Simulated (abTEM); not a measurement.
# How CuCl diffracts electrons along [100]

CuCl in the hexagonal space group P6₃mc; a = 3.853 Å and c = 6.287 Å. A parallel beam of 200 keV electrons enters along [100]; the intensities behind ever thicker crystals come from a multislice simulation (abTEM) with the atoms at rest. Each diffracted beam stands for itself alone; its equivalents by symmetry are as strong.

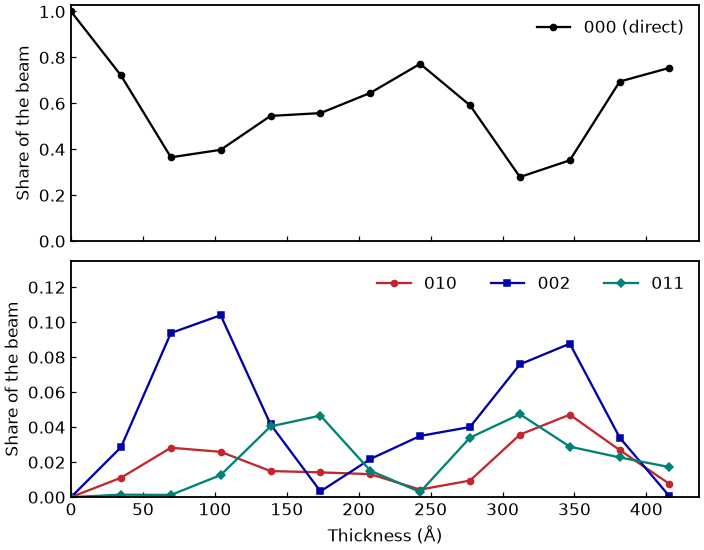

The direct beam falls to 36 % near 69 Å and is back at 77 % near 243 Å. Electrons scatter so strongly that those in the diffracted beams are scattered back again; in thick crystals intensity swings to and fro between the beams. The strongest diffracted beam, 002, reaches 10.4 % at 104 Å. The potential includes the change by bonding. With free atoms instead, the largest difference among the thicknesses shown is on 000 at 382 Å: 72.5 instead of 69.5 %. This is not the usual form of CuCl, which has the space group F4̄3m.

Cost of the run (abTEM, diffraction pattern, CuCl): 22 s of wall time on 1 thread of Arm Neoverse N1, shared host.
